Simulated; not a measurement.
**Nudged elastic band of CH₈MgSi (part 2 of 2)**

CH₈MgSi; RKS r2SCAN/6-31G*. It belongs to a series of runs on one base structure; here: band between the two ends.

Geometry of the input (Å):
```
Mg 0.0669  -0.4032  -0.4001
Si 1.9867  -0.4406  1.3391
C  -1.4635  -0.4000  -1.8188
H  -1.0320  1.9022  1.2278
H  -1.5470  1.8535  0.6933
H  1.5185  -0.6792  2.7450
H  2.7539  0.8473  1.4135
H  3.0305  -1.4913  1.1030
H  -2.4534  -0.5365  -1.3594
H  -1.5072  0.5463  -2.3775
H  -1.3534  -1.1987  -2.5658
```

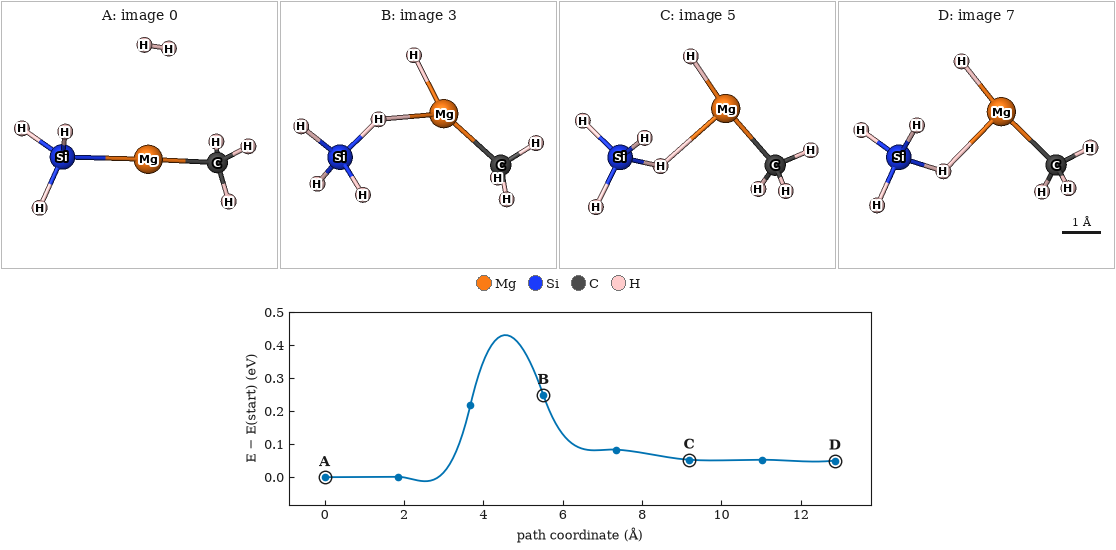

*Images of the last band (counted from 0; ball-and-stick, seen at a tilt) above the energy along the path; the line is a cubic interpolation that uses the forces.*

The highest image is number 3, 0.249 eV above the start and 0.199 eV above the end; the end lies 0.050 eV above the start. The path is 12.86 Å long. The band converged in 42 iterations.

```
Total energy: -14484.65902801 eV, -532.3014012249 hartree
Atom 0 at    -1.194951     0.515031    -0.093519 Å, force    -0.259197     0.156426     0.033063 eV/Å
Atom 1 at     1.814114    -0.085886     1.572659 Å, force     0.021128     0.018113     0.084309 eV/Å
Atom 2 at    -1.457101    -0.302833    -1.998601 Å, force     0.007092     0.026223     0.002641 eV/Å
Atom 3 at     0.562540     0.670251     1.202220 Å, force     0.301639    -0.205103    -0.105084 eV/Å
Atom 4 at    -1.606749     1.446594     1.309841 Å, force    -0.116110     0.003771    -0.024260 eV/Å
Atom 5 at     2.327923     0.601757     2.779207 Å, force     0.082626    -0.003975     0.046288 eV/Å
Atom 6 at     2.818639    -0.064521     0.477136 Å, force    -0.066928     0.050718    -0.016852 eV/Å
Atom 7 at     1.453812    -1.491976     1.893360 Å, force    -0.046959     0.018549    -0.026939 eV/Å
Atom 8 at    -2.094582    -1.197983    -1.970079 Å, force     0.016841    -0.029341     0.003607 eV/Å
Atom 9 at    -2.034356     0.458549    -2.549963 Å, force     0.023610    -0.043136    -0.050575 eV/Å
Atom 10 at    -0.589391    -0.548981    -2.622362 Å, force     0.036259     0.007754     0.053802 eV/Å
Dipole moment:     0.431289    -0.182377     0.046452 e Å
this run last wrote the band of iteration 42 to [file]
```

**The last band as extended XYZ (Å, eV, eV/Å)**
```
11
Properties=species:S:1:pos:R:3:forces:R:3 image=0 energy=-14484.90807
Mg    0.0669   -0.4032   -0.4001    0.0055  -0.0007   0.0045
Si    1.9867   -0.4406    1.3391   -0.0006   0.0005   0.0001
C    -1.4635   -0.4000   -1.8188   -0.0054   0.0034  -0.0002
H    -1.0320    1.9022    1.2278   -0.0019   0.0017  -0.0001
H    -1.5470    1.8535    0.6933   -0.0004  -0.0001  -0.0008
H     1.5185   -0.6792    2.7450    0.0008  -0.0001  -0.0003
H     2.7539    0.8473    1.4135    0.0004  -0.0008   0.0003
H     3.0305   -1.4913    1.1030    0.0006  -0.0010  -0.0006
H    -2.4534   -0.5365   -1.3594   -0.0002  -0.0002   0.0003
H    -1.5072    0.5463   -2.3775   -0.0002   0.0007  -0.0003
H    -1.3534   -1.1987   -2.5658    0.0015  -0.0034  -0.0029
11
Properties=species:S:1:pos:R:3:forces:R:3 image=1 energy=-14484.90690
Mg    0.0836   -0.3678   -0.4553    0.0002  -0.0002   0.0003
Si    2.0138   -0.3936    1.2737   -0.0006  -0.0011  -0.0016
C    -1.4506   -0.3830   -1.8710   -0.0010   0.0027   0.0056
H    -1.1053    1.7190    1.4752   -0.0004   0.0005   0.0010
H    -1.6582    1.7628    0.9801   -0.0021  -0.0018  -0.0021
H     1.6333    0.2043    2.5971    0.0014   0.0002   0.0004
H     3.2291    0.3763    0.8479    0.0008  -0.0002   0.0006
H     2.5293   -1.7615    1.6103    0.0003   0.0006   0.0000
H    -2.2755   -1.0506   -1.5826   -0.0005   0.0008   0.0006
H    -1.8919    0.6137   -2.0161    0.0006   0.0012  -0.0014
H    -1.1077   -0.7199   -2.8595    0.0013  -0.0027  -0.0036
11
Properties=species:S:1:pos:R:3:forces:R:3 image=2 energy=-14484.68902
Mg   -0.3317    0.0413   -0.2450    0.3146  -0.1649  -0.0754
Si    1.7818   -0.1890    1.2839   -0.0255  -0.0543  -0.0886
C    -1.4742   -0.3326   -1.9520   -0.0003   0.0282   0.0184
H    -0.5800    1.2520    1.5350   -0.4301   0.2124   0.1271
H    -1.3056    1.4804    1.4723    0.1339   0.0287   0.0474
H     2.0239    0.7219    2.4590   -0.1226   0.0158  -0.1061
H     3.0502   -0.1063    0.4898    0.0824  -0.0522   0.0255
H     1.7913   -1.5582    1.9001    0.0886  -0.0432   0.0148
H    -2.1218   -1.2156   -1.8586   -0.0065   0.0168   0.0297
H    -2.0951    0.4809   -2.3488    0.0067   0.0213   0.0601
H    -0.7390   -0.5748   -2.7358   -0.0412  -0.0087  -0.0529
11
Properties=species:S:1:pos:R:3:forces:R:3 image=3 energy=-14484.65901
Mg   -1.1950    0.5150   -0.0935   -0.2592   0.1564   0.0331
Si    1.8141   -0.0859    1.5727    0.0211   0.0181   0.0843
C    -1.4571   -0.3028   -1.9986    0.0071   0.0262   0.0026
H     0.5625    0.6703    1.2022    0.3016  -0.2051  -0.1051
H    -1.6067    1.4466    1.3098   -0.1161   0.0038  -0.0243
H     2.3279    0.6018    2.7792    0.0826  -0.0040   0.0463
H     2.8186   -0.0645    0.4771   -0.0669   0.0507  -0.0169
H     1.4538   -1.4920    1.8934   -0.0470   0.0185  -0.0269
H    -2.0946   -1.1980   -1.9701    0.0168  -0.0293   0.0036
H    -2.0344    0.4585   -2.5500    0.0236  -0.0431  -0.0506
H    -0.5894   -0.5490   -2.6224    0.0363   0.0078   0.0538
11
Properties=species:S:1:pos:R:3:forces:R:3 image=4 energy=-14484.82450
Mg   -1.5011    0.9957   -0.0739   -0.0008   0.0024  -0.0004
Si    1.7771   -0.3517    1.4353   -0.0014  -0.0031   0.0009
C    -1.3993   -0.1519   -1.8198   -0.0176   0.0064  -0.0094
H     0.3805   -0.0932    0.9675    0.0002  -0.0063  -0.0005
H    -1.7632    2.0529    1.2694   -0.0004   0.0055  -0.0003
H     1.9058    0.1324    2.8319   -0.0041   0.0006  -0.0036
H     2.7080    0.3809    0.5399   -0.0018   0.0017  -0.0002
H     2.0260   -1.8131    1.3608    0.0040  -0.0003  -0.0031
H    -1.6089   -1.2156   -1.6345    0.0053  -0.0031   0.0040
H    -2.1183    0.1755   -2.5851    0.0085  -0.0033   0.0101
H    -0.4066   -0.1119   -2.2915    0.0080  -0.0005   0.0026
11
Properties=species:S:1:pos:R:3:forces:R:3 image=5 energy=-14484.85515
Mg   -1.1273    0.8974   -0.0966    0.0027  -0.0017  -0.0035
Si    1.7115   -0.3200    1.4856   -0.0004   0.0026   0.0003
C    -1.5547   -0.1286   -1.8673    0.0007   0.0046   0.0055
H     0.5557   -0.6289    0.5818    0.0000  -0.0054  -0.0017
H    -0.9120    1.8952    1.3024    0.0072  -0.0002  -0.0006
H     1.2186   -0.1854    2.8762   -0.0047  -0.0013   0.0007
H     2.3449    0.9362    1.0127   -0.0043   0.0020   0.0029
H     2.6662   -1.4537    1.3719    0.0049   0.0022   0.0008
H    -1.8330   -1.1767   -1.6851   -0.0021  -0.0024  -0.0008
H    -2.3814    0.3192   -2.4368   -0.0028   0.0015  -0.0001
H    -0.6887   -0.1548   -2.5449   -0.0012  -0.0019  -0.0035
11
Properties=species:S:1:pos:R:3:forces:R:3 image=6 energy=-14484.85507
Mg   -1.0841    0.8055   -0.1223   -0.0001  -0.0003  -0.0003
Si    1.7908   -0.2253    1.4890   -0.0001   0.0001   0.0004
C    -1.6660   -0.1992   -1.8615    0.0003   0.0003   0.0007
H     0.8871   -0.4490    0.3117    0.0000  -0.0003  -0.0002
H    -0.8087    1.7786    1.2840    0.0001  -0.0002   0.0000
H     1.0130   -0.4365    2.7330    0.0001   0.0001   0.0000
H     2.3407    1.1490    1.4139   -0.0001   0.0001  -0.0001
H     2.8843   -1.2284    1.3846    0.0003   0.0001   0.0001
H    -2.6775   -0.6228   -1.7784   -0.0005   0.0001  -0.0001
H    -1.6808    0.4633   -2.7392    0.0001   0.0004  -0.0004
H    -0.9989   -1.0351   -2.1148   -0.0001  -0.0003  -0.0001
11
Properties=species:S:1:pos:R:3:forces:R:3 image=7 energy=-14484.85780
Mg   -1.2133    0.6622    0.0101   -0.0111  -0.0037  -0.0057
Si    1.8210   -0.1500    1.4161   -0.0073  -0.0118   0.0135
C    -1.6348   -0.2059   -1.8450    0.0010  -0.0063  -0.0075
H     0.8165   -0.5149    0.3628   -0.0082   0.0040  -0.0057
H    -1.0673    1.5013    1.5188    0.0076  -0.0034  -0.0044
H     1.2434   -0.4342    2.7509    0.0012   0.0010  -0.0038
H     2.1610    1.2846    1.2630    0.0057   0.0150   0.0000
H     3.0205   -0.9945    1.1743    0.0064  -0.0033  -0.0010
H    -2.5409    0.2053   -2.3138    0.0148  -0.0046   0.0104
H    -0.8173   -0.0611   -2.5668   -0.0121  -0.0019   0.0055
H    -1.7889   -1.2927   -1.7705    0.0020   0.0148  -0.0014
```

**Results in brief**

```json
{"quantity": "outcome", "value": "converged"}
{"quantity": "highest image above the start", "value": "0.249 eV"}
{"quantity": "highest image above the end", "value": "0.199 eV"}
{"quantity": "hardware", "value": "2 threads of Intel Xeon @ 2.70GHz, 189 GiB of memory available, shared host"}
{"quantity": "wall time", "value": "10 min (CPU time 19 min)"}
{"quantity": "peak memory", "value": "0.16 GiB"}
```

Whether the highest image is a saddle point, and of what order, was not checked.
